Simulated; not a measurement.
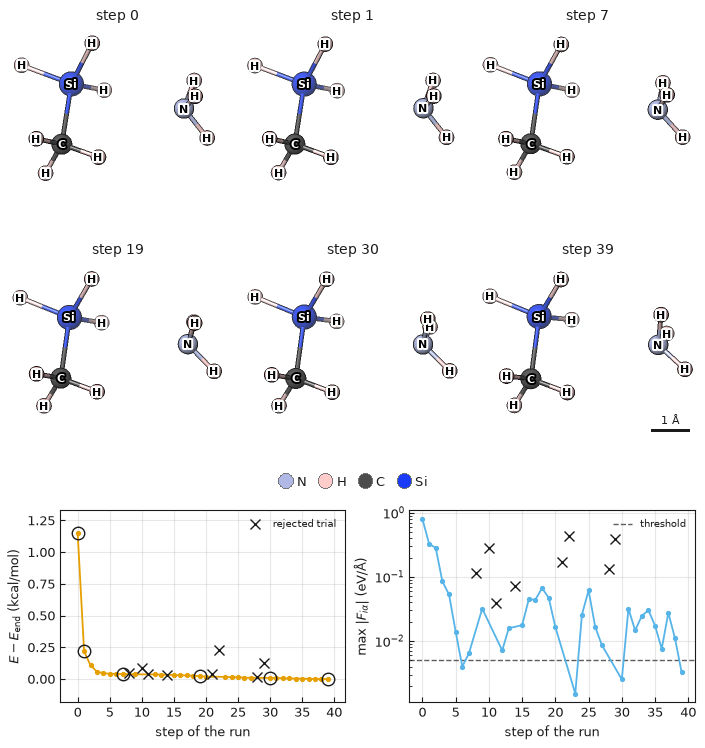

Frames of a relaxation of CH₉NSi, marked on the history of the run. The picture is a ball-and-stick view, seen at a tilt.

The calculation used RKS PBE0-D4/def2-TZVP. Settings: force threshold 0.005 eV/Å; at most 200 steps.

Question: What happens along the run?

Answer: The atom that moves furthest after the best rigid fit is an H atom (0.58 Å). By element the largest moves are H 0.58 Å, N 0.13 Å, Si 0.09 Å, C 0.07 Å. Near-neighbour distances that change, for instance: C–Si 1.888 → 1.866 Å, H–Si 1.506 → 1.489 Å, H–N 1.029 → 1.013 Å, C–H 1.109 → 1.092 Å. The energy falls by 1.15 kcal/mol in 31 accepted moves (39 points after the start). Largest force component: 0.8 eV/Å at the start, 0.0032 eV/Å at the end. The line search rejected the trial steps at points 8, 10, 11, 14, 21, 22, 28, 29 of the run, counted from 0. The forces were under the threshold at step 6 (counted from 0), but the run went on from there. From step 0 to 1: N and H atoms move most (0.12 Å), energy −0.93 kcal/mol. From step 1 to 7: an H atom moves most (0.15 Å), energy −0.18 kcal/mol. From step 7 to 19: H atoms move most (0.18 Å), energy −0.02 kcal/mol. From step 19 to 30: H atoms move most (0.15 Å), energy −0.01 kcal/mol. From step 30 to 39: an H atom moves most (0.20 Å), energy −0.01 kcal/mol.

| step | E − E(0), kcal/mol | largest force component, eV/Å | note |
| --- | --- | --- | --- |
| 0 | 0.00 | 0.8012 |  |
| 1 | -0.93 | 0.3276 |  |
| 2 | -1.04 | 0.2825 |  |
| 3 | -1.09 | 0.0850 |  |
| 4 | -1.10 | 0.0532 |  |
| 5 | -1.11 | 0.0140 |  |
| 6 | -1.11 | 0.0040 |  |
| 7 | -1.11 | 0.0065 |  |
| 8 | -1.10 | 0.1130 | rejected |
| 9 | -1.11 | 0.0320 |  |
| 10 | -1.06 | 0.2811 | rejected |
| 12 | -1.11 | 0.0071 |  |
| 13 | -1.11 | 0.0158 |  |
| 15 | -1.12 | 0.0177 |  |
| 16 | -1.12 | 0.0444 |  |
| 18 | -1.12 | 0.0669 |  |
| 19 | -1.12 | 0.0471 |  |
| 21 | -1.11 | 0.1729 | rejected |
| 22 | -0.92 | 0.4395 | rejected |
| 24 | -1.13 | 0.0258 |  |
| 25 | -1.13 | 0.0616 |  |
| 27 | -1.14 | 0.0086 |  |
| 28 | -1.13 | 0.1311 | rejected |
| 30 | -1.14 | 0.0025 |  |
| 31 | -1.14 | 0.0319 |  |
| 33 | -1.14 | 0.0245 |  |
| 34 | -1.14 | 0.0303 |  |
| 36 | -1.15 | 0.0076 |  |
| 37 | -1.15 | 0.0275 |  |
| 39 | -1.15 | 0.0032 |  |

Limits of the set-up: the start holds two separate molecules, 2.7 Å apart at their closest, whose relative position is a soft coordinate.

Time and hardware: the PBE0-D4/def2-TZVP relaxation behind this (12 atoms in its input) needed 23 s of wall time on 4 threads of AMD EPYC 9R45. Command: `dft run in.yaml --threads 4 --pin off --events-out ev --progress --plain --max-ram 9574MiB`. The host was shared, so the time is rough. The program was a development build.
